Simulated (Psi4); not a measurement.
# r2SCAN/def2-TZVPPD run of KOH (SMILES [OH][K])

Aim: the vertical electron affinity of KOH at r2SCAN/def2-TZVPPD, from 2 runs. 

The calculation is run with Psi4 1.11.

13 further runs of the same task are left out: 11 that didn't finish, 2 set aside as unsound or not needed.

## Step 1: The system as given

KOH: 3 atoms, total charge 0, spin state singlet. As SMILES, `[OH][K]`. The coordinates come from a PBE0-D4/def2-TZVP relaxation.

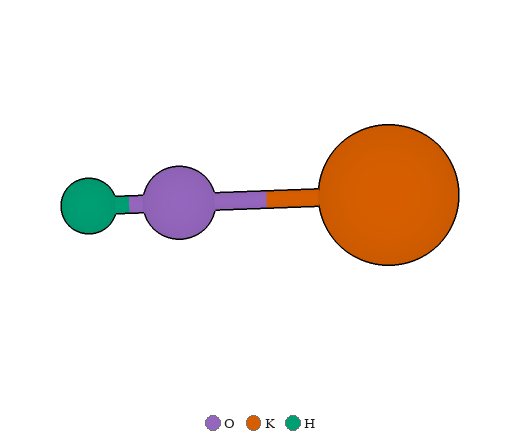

Viewed from a chosen angle; oxygen purple, potassium orange, hydrogen teal.

## Step 2: Energy and forces at r2SCAN/def2-TZVPPD

The input, hko.inp:

```
memory 1600 mb

molecule mol {
  O     -0.368800     0.046800    -0.196900
  K      1.559600    -0.315600     0.819400
  H     -1.201800     0.204000    -0.635700
  symmetry c1
  no_reorient
  no_com
}

set globals {
  puream true
  e_convergence 1e-09
  d_convergence 1e-08
  scf_type pk
  dft_radial_points 99
  dft_spherical_points 590
}

E, wfn = gradient("r2scan/def2-TZVPPD", return_wfn=True)
oeprop(wfn, "MULLIKEN_CHARGES", "MAYER_INDICES", "QUADRUPOLE", title="R2SCAN")
```

The run is started by

```
$ psi4 -n 1 hko.inp hko.out
```

hko.out:

```text
[...]
  Running in c1 symmetry.
[...]
  Nuclear repulsion =   44.012772891835013
[...]
  Multiplicity = 1
[...]
  Nalpha       = 14
  Nbeta        = 14
[...]
    Number of basis functions: 93
[...]
   @RKS iter   1:  -675.34409028838843   -1.56363e-01   1.07183e-02 DIIS/ADIIS
[...]
   @RKS iter  12:  -675.72976428573327   -4.54747e-12   2.38714e-09 DIIS
[...]
    Orbital Energies [Eh]
    ---------------------
    Doubly Occupied:
       1A   -129.397151     2A    -18.792319     3A    -13.069383
       4A    -10.395142     5A    -10.395142     6A    -10.394201
       7A     -1.303098     8A     -0.776335     9A     -0.683218
      10A     -0.683218    11A     -0.668348    12A     -0.275766
      13A     -0.135751    14A     -0.135751
[...]
  @RKS Final Energy:  -675.72976428573327
   => Energetics <=
    Nuclear Repulsion Energy =             44.0127728918350130
    One-Electron Energy =               -1018.3466348440799720
    Two-Electron Energy =                 341.0475878627684097
    DFT Exchange-Correlation Energy =     -42.4434901962566684
    Empirical Dispersion Energy =           0.0000000000000000
    VV10 Nonlocal Energy =                  0.0000000000000000
    Total Energy =                       -675.7297642857332676
[...]
  -Total Gradient:
     Atom            X                  Y                   Z
    ------   -----------------  -----------------  -----------------
       1        0.001900229057    -0.000364738261     0.000999064461
       2       -0.003529065541     0.000665792254    -0.001859067694
       3        0.001283354344    -0.000236154133     0.000677921440
[...]
 Multipole Moments:
 ------------------------------------------------------------------------------------
     Multipole            Electronic (a.u.)      Nuclear  (a.u.)        Total (a.u.)
 ------------------------------------------------------------------------------------
 L = 1.  Multiply by 2.5417464519 to convert [e a0] to [Debye]
 Dipole X            :        -45.6222759           48.1505996            2.5283238
 Dipole Y            :          9.7636757          -10.2385361           -0.4748604
 Dipole Z            :        -23.9098362           25.2423947            1.3325585
 Magnitude           :                                                    2.8971754
 L = 2.  Multiply by 1.3450342976 to convert [e a0^2] to [Debye ang]
 Quadrupole XX       :       -179.1318278          174.0791322           -5.0526956
 Quadrupole XY       :         32.9884913          -34.7651423           -1.7766510
[...]
  Mulliken Charges: (a.u.)
   Center  Symbol    Alpha    Beta     Spin     Total
       1     O     4.43000  4.43000  0.00000 -0.85999
       2     K     9.06897  9.06897  0.00000  0.86206
       3     H     0.50103  0.50103  0.00000 -0.00207
   Total alpha = 14.00000, Total beta = 14.00000, Total charge = -0.00000
  Mayer Bond Indices:
[...]
```

It took 28 s on 1 thread of Intel Xeon Platinum 8259CL at 2.50GHz (Skylake/Cascade Lake), shared host; peak memory 0.88 GiB.

## Step 3: The doublet anion at the same level

The input, job.in:

```
memory 1600 MB

molecule {
  -1 2
  O     -0.368800     0.046800    -0.196900
  K      1.559600    -0.315600     0.819400
  H     -1.201800     0.204000    -0.635700
  symmetry c1
}

set basis def2-TZVPPD
set reference uks
set puream true
set e_convergence 1e-09
set d_convergence 1e-08
set scf_type pk
set dft_radial_points 99
set dft_spherical_points 590
set maxiter 100

e_tot, wfn = gradient("r2scan", return_wfn=True)
oeprop(wfn, "MULLIKEN_CHARGES", "DIPOLE", "WIBERG_LOWDIN_INDICES")
```

The run is started by

```
$ psi4 -i job.in -o job.out -n 1
```

job.out (excerpt; [...] marks lines left out):

```text
[...]
  Running in c1 symmetry.
[...]
  Nuclear repulsion =   44.012772891835006
[...]
  Multiplicity = 2
[...]
  Nalpha       = 15
  Nbeta        = 14
[...]
    Number of basis functions: 93
[...]
   @UKS iter   1:  -675.27136422066326   -8.31838e-02   1.10676e-02 DIIS/ADIIS
[...]
   @UKS iter  14:  -675.73722579452988   -4.43379e-12   7.60086e-09 DIIS
[...]
   @S^2 Observed:                7.500421380E-01
[...]
  @UKS Final Energy:  -675.73722579452988
   => Energetics <=
    Nuclear Repulsion Energy =             44.0127728918350059
    One-Electron Energy =               -1022.1728801401645796
    Two-Electron Energy =                 344.9446002724579330
    DFT Exchange-Correlation Energy =     -42.5217188186582362
    Empirical Dispersion Energy =           0.0000000000000000
    VV10 Nonlocal Energy =                  0.0000000000000000
    Total Energy =                       -675.7372257945298770
[...]
  -Total Gradient:
     Atom            X                  Y                   Z
    ------   -----------------  -----------------  -----------------
       1        0.012779594426    -0.002209249522    -0.000000003016
       2       -0.016669226338     0.002876120045     0.000000007997
       3        0.003493794031    -0.000598656938    -0.000000001608
[...]
 Multipole Moments:
 ------------------------------------------------------------------------------------
     Multipole            Electronic (a.u.)      Nuclear  (a.u.)        Total (a.u.)
 ------------------------------------------------------------------------------------
 L = 1.  Multiply by 2.5417464519 to convert [e a0] to [Debye]
 Dipole X            :          1.0232959           -2.9121378           -1.8888419
 Dipole Y            :         -0.1767825            0.5026513            0.3258689
 Dipole Z            :          0.0000013           -0.0000000            0.0000013
 Magnitude           :                                                    1.9167457
[...]
  Mulliken Charges: (a.u.)
   Center  Symbol    Alpha    Beta     Spin     Total
       1     O     4.51440  4.43857  0.07584 -0.95297
       2     K     9.99991  9.05888  0.94103 -0.05879
       3     H     0.48569  0.50255 -0.01686  0.01176
   Total alpha = 15.00000, Total beta = 14.00000, Total charge = -1.00000
  Wiberg Bond Indices using Orthogonal Lowdin Orbitals:
  Total Bond Index:
  Irrep: 1 Size: 3 x 3
[...]
```

It took 44 s on 1 thread of Intel Xeon Platinum 8259CL at 2.50GHz (Skylake/Cascade Lake), shared host; peak memory 0.87 GiB.

## Step 4: Summary of results

Level: r2SCAN/def2-TZVPPD.

| quantity | value |
| --- | --- |
| singlet KOH: total energy | -675.72976 Eh |
| singlet KOH: dipole moment | 7.36 D |
| singlet KOH: HOMO energy | -3.69 eV |
| singlet KOH: LUMO energy | -0.67 eV |
| singlet KOH: HOMO–LUMO gap | 3.03 eV |
| singlet KOH: largest force on an atom | 0.208 eV/Å |
| doublet anion: total energy | -675.73723 Eh |
| doublet anion: HOMO energy (highest over α and β) | 1.11 eV |
| doublet anion: LUMO energy (lowest over α and β) | 1.36 eV |
| doublet anion: ⟨S²⟩ | 0.750 |
| doublet anion: largest force on an atom | 0.870 eV/Å |
| vertical electron affinity (to the doublet anion) | 0.203 eV |

In words: At fixed nuclei the extra electron is bound by 0.20 eV (19.6 kJ/mol). Mulliken charges (doublet anion) run from -0.95 on O1 to +0.01 on H3; in a basis this large or diffuse they mean little. The HOMO (doublet anion) lies at positive energy, 1.11 eV, as semi-local functionals often give for anions; only total energies tell whether the electron is bound.
